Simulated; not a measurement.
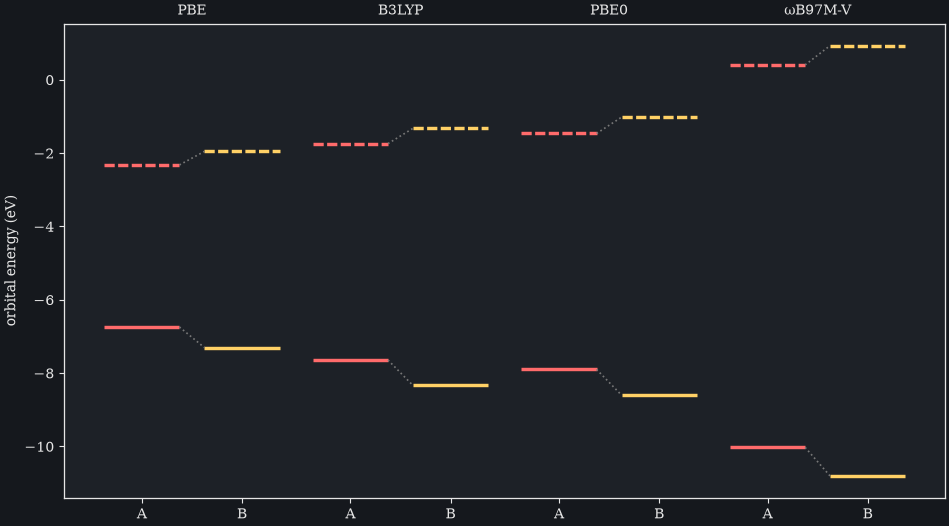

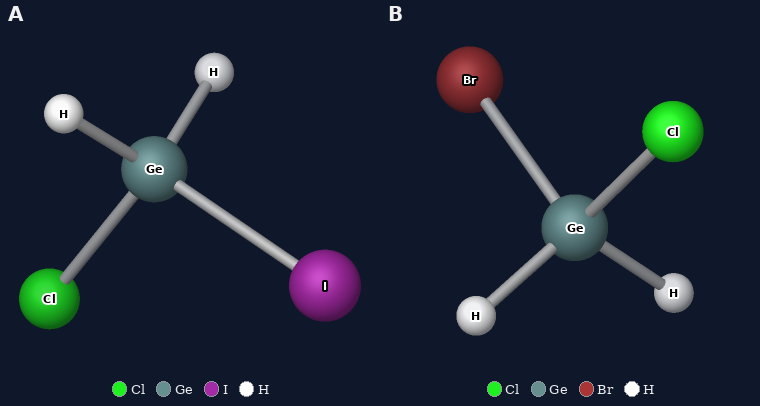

One change: A, GeH₂ICl (SMILES [Cl][GeH2][I]), becomes B, GeH₂BrCl (SMILES [Cl][GeH2][Br]). I on Ge is replaced by Br. HOMO (solid) and LUMO (dashed) computed in def2-TZVPP at PBE0-D4/def2-TZVP geometries, both minima by their frequencies, gas phase. Empty levels above zero depend strongly on the basis.

What does the change do to HOMO and LUMO?

Answer. PBE: the HOMO falls by 0.56 eV, the LUMO rises by 0.37 eV, and the separation goes from 4.42 to 5.35 eV. B3LYP: the HOMO falls by 0.69 eV, the LUMO rises by 0.42 eV, and the separation goes from 5.90 to 7.01 eV. PBE0: the HOMO falls by 0.70 eV, the LUMO rises by 0.45 eV, and the separation goes from 6.43 to 7.58 eV. ωB97M-V: the HOMO falls by 0.78 eV, the LUMO rises by 0.53 eV, and the separation goes from 10.43 to 11.74 eV.

Do the functionals agree on the effect?

Answer. They agree on the direction for both levels; the HOMO shift lies between −0.78 and −0.56 eV and the LUMO shift between 0.37 and 0.53 eV, while the separations themselves differ by up to 6.4 eV between functionals.

Known limits of this run: core potentials past krypton; spin-orbit coupling is left out, and with I it can shift these values.
